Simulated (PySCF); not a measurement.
**Two runs on C₂H₇NOSi**

System: C₂H₇NOSi, SMILES CC(=O)N[SiH3].
Method of run A: GIAO PBE0/6-31G* NMR shielding, non-relativistic, gas phase (PySCF 2.14.0).

The geometry comes from this level: PBE0-D3(BJ)/def2-SVP. Text and figures count atoms from 1; the logs count them from 0 in places.

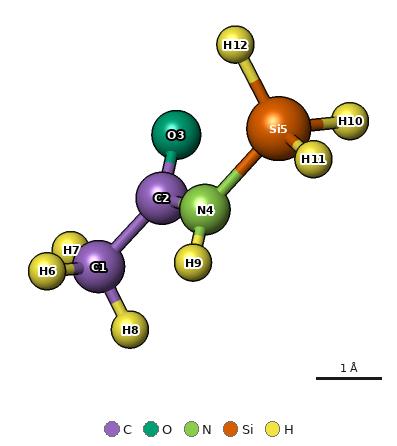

**Figure 1.** The structure as given in the input (ball-and-stick view, seen at an oblique angle; atoms are numbered from 1 in the order of the input).

**Input file, run A**
```
{"job": {"kind": "nmr", "xc": "PBE0", "basis": "6-31G*", "pop": true}, "charge": 0, "multiplicity": 1}
C      1.959841     0.280049     0.250133
C      0.463852     0.352887     0.426474
O     -0.077156     1.048248     1.266133
N     -0.300646    -0.408391    -0.415560
Si    -2.058244    -0.307179    -0.214594
H      2.245465     0.628578    -0.754454
H      2.440294     0.913004     1.004460
H      2.314930    -0.756209     0.359116
H      0.154799    -0.988467    -1.109869
H     -2.483549    -0.786350     1.128344
H     -2.590552    -1.227743    -1.264284
H     -2.556270     1.072616    -0.464257
```

The first line tells a small driver script what to run in PySCF; the rest is the geometry in Å.

Launched with:
```bash
OMP_NUM_THREADS=1 python <driver script> task.json out
```

Hardware: 1 CPU thread, shared host.

**Output (run A)**
```
coarse grid: 10288 points
cycle   1  E = -499.4528681947  dE =  5.187e-01  |g| = 8.095e-01  |ddm| = 3.116e+00
cycle   2  E = -498.9789030950  dE =  4.740e-01  |g| = 1.710e+00  |ddm| = 2.616e+00
cycle   3  E = -499.5816193556  dE = -6.027e-01  |g| = 2.062e-01  |ddm| = 2.040e+00
cycle   4  E = -499.5898514072  dE = -8.232e-03  |g| = 8.267e-02  |ddm| = 2.191e-01
cycle   5  E = -499.5912325555  dE = -1.381e-03  |g| = 1.937e-02  |ddm| = 6.698e-02
cycle   6  E = -499.5913199174  dE = -8.736e-05  |g| = 3.813e-03  |ddm| = 1.808e-02
cycle   7  E = -499.5913233432  dE = -3.426e-06  |g| = 6.842e-04  |ddm| = 4.307e-03
final grid: 94152 points
cycle   8  E = -499.5392884908  dE = -1.504e-06  |g| = 1.093e-02  |ddm| = 1.603e-02
cycle   9  E = -499.5392192194  dE =  6.927e-05  |g| = 2.160e-02  |ddm| = 2.496e-02
cycle  10  E = -499.5393128324  dE = -9.361e-05  |g| = 1.632e-03  |ddm| = 1.795e-02
cycle  11  E = -499.5393134544  dE = -6.220e-07  |g| = 7.078e-05  |ddm| = 1.588e-03
cycle  12  E = -499.5393134557  dE = -1.297e-09  |g| = 4.632e-05  |ddm| = 1.394e-04
cycle  13  E = -499.5393134561  dE = -4.167e-10  |g| = 1.890e-05  |ddm| = 5.197e-05
converged SCF energy = -499.5393134561

GIAO shielding tensors (ppm)
atom      isotropic    diamagn.    paramagn.     s11        s22        s33       span
  0 C      172.798     253.251     -80.453    151.864    165.920    200.611     48.746
  1 C       32.893     243.796    -210.903    -43.324     27.845    114.158    157.482
  2 O      -80.907     397.462    -478.369   -365.056   -185.169    307.504    672.561
  3 N      168.835     327.098    -158.263     83.305    172.452    250.749    167.444
  4 Si     454.173     881.421    -427.247    420.417    451.286    490.817     70.400
  5 H       30.172      29.748       0.424     26.878     29.554     34.085      7.207
  6 H       30.342      28.953       1.388     26.691     28.983     35.350      8.659
  7 H       30.212      29.788       0.424     26.834     29.705     34.098      7.264
  8 H       28.538      32.685      -4.147     22.603     29.406     33.605     11.002
  9 H       27.037      29.134      -2.096     23.791     25.264     32.058      8.267
 10 H       27.504      29.077      -1.573     24.451     26.148     31.913      7.462
 11 H       27.038      29.179      -2.141     23.795     25.277     32.041      8.245
```

The input of run B differs as follows (lines with − go, lines with + come):
```diff
-"basis": "6-31G*"
+"basis": "def2-TZVP"
```

How does run B compare with run A?

The total energy of run B is 75.8 kcal/mol lower, which measures the change of settings and not a stability. The HOMO goes from −7.37 to −7.67 eV. The LUMO goes from 0.59 to 0.23 eV. The dipole moment goes from 3.50 to 3.55 D. Of all shieldings, the largest change is that of Si5, by −57.5 ppm. The number of SCF iterations is the same. The basis functions go from 88 to 203.

**Output (run B)**
```
coarse grid: 10288 points
cycle   1  E = -499.5309453078  dE =  5.001e-01  |g| = 8.353e-01  |ddm| = 2.517e+00
cycle   2  E = -499.0356868741  dE =  4.953e-01  |g| = 1.775e+00  |ddm| = 3.057e+00
cycle   3  E = -499.6582033742  dE = -6.225e-01  |g| = 2.192e-01  |ddm| = 2.599e+00
cycle   4  E = -499.6667331899  dE = -8.530e-03  |g| = 9.256e-02  |ddm| = 1.631e-01
cycle   5  E = -499.6683463926  dE = -1.613e-03  |g| = 2.162e-02  |ddm| = 5.399e-02
cycle   6  E = -499.6684438666  dE = -9.747e-05  |g| = 5.263e-03  |ddm| = 1.489e-02
cycle   7  E = -499.6684500115  dE = -6.145e-06  |g| = 8.819e-04  |ddm| = 4.784e-03
final grid: 94152 points
cycle   8  E = -499.6601393808  dE = -2.317e-05  |g| = 1.166e-02  |ddm| = 4.289e-02
cycle   9  E = -499.6600646485  dE =  7.473e-05  |g| = 2.307e-02  |ddm| = 1.909e-02
cycle  10  E = -499.6601640081  dE = -9.936e-05  |g| = 1.803e-03  |ddm| = 1.495e-02
cycle  11  E = -499.6601646899  dE = -6.818e-07  |g| = 1.956e-04  |ddm| = 1.629e-03
cycle  12  E = -499.6601646991  dE = -9.193e-09  |g| = 5.592e-05  |ddm| = 1.944e-04
cycle  13  E = -499.6601646998  dE = -6.461e-10  |g| = 2.314e-05  |ddm| = 5.035e-05
converged SCF energy = -499.6601646998

GIAO shielding tensors (ppm)
atom      isotropic    diamagn.    paramagn.     s11        s22        s33       span
  0 C      163.435     248.516     -85.081    140.500    154.876    194.930     54.429
  1 C        8.383     246.774    -238.391    -74.932      1.642     98.441    173.373
  2 O     -116.717     397.632    -514.348   -420.312   -225.012    295.174    715.487
  3 N      152.538     317.513    -164.975     53.819    160.625    243.169    189.351
  4 Si     396.650     878.310    -481.660    352.791    394.643    442.516     89.725
  5 H       29.518      29.718      -0.201     26.348     28.785     33.419      7.071
  6 H       29.690      29.298       0.392     26.132     28.459     34.479      8.348
  7 H       29.546      29.745      -0.199     26.287     28.925     33.427      7.139
  8 H       27.115      32.739      -5.625     21.804     28.187     31.353      9.550
  9 H       26.603      28.908      -2.306     23.690     24.765     31.352      7.662
 10 H       27.031      28.681      -1.650     24.287     25.517     31.289      7.002
 11 H       26.606      28.948      -2.342     23.696     24.782     31.341      7.645
```

**The two runs side by side**

```csv
quantity,run A,run B
outcome,converged,converged
total energy (hartree),−499.539313,−499.660165
HOMO (eV),−7.37,−7.67
LUMO (eV),0.59,0.23
dipole moment (D),3.50,3.55
shielding of C1 (ppm),172.8,163.4
shielding of C2 (ppm),32.9,8.4
shielding of O3 (ppm),−80.9,−116.7
shielding of N4 (ppm),168.8,152.5
shielding of Si5 (ppm),454.2,396.7
shielding of H8 (ppm),30.2,29.5
shielding of H9 (ppm),28.5,27.1
SCF iterations,13,13
basis functions,88,203
wall time (shared host),6.8 s,20 s
```

Hardware for the timed runs behind this: one thread of Arm Neoverse V2. The machines were shared with other jobs.
